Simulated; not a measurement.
System: U⁸⁺ (Z = 92, 84 electrons), configuration [Xe] 4f14 5d10 6s1 6p5. Level of theory: scalar-relativistic Kohn-Sham, PBE, spin-unpolarised, spherical densities, point nucleus. Computed with the in-house radial solver.

```
Z 92
configuration [Xe] 4f14 5d10 6s1 6p5
relativity scalar-relativistic
functional pbe,pbe
spin unpolarised
nucleus point
c 137.035999084
```

Wanted: the number of electrons inside radius r (solid) and the radial density 4πr²ρ (dashed).

The count levels off at 84 electrons. Half of them lie within 0.310 bohr, 90 % within 1.05 bohr and 99 % within 2.05 bohr. The radial density has minima at 0.0173, 0.0749 and 0.209 bohr, where the count stands at 1.8, 10.9 and 30.1; these part the shells that the density resolves.

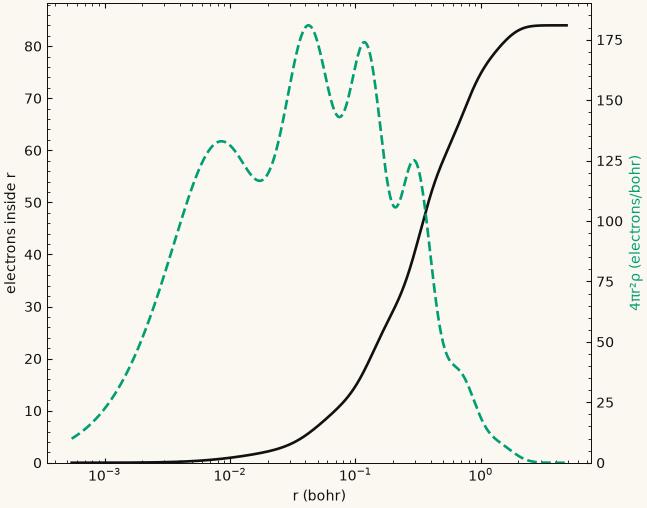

Run time: the run behind this needed 0.22 s on one thread (processor not recorded).
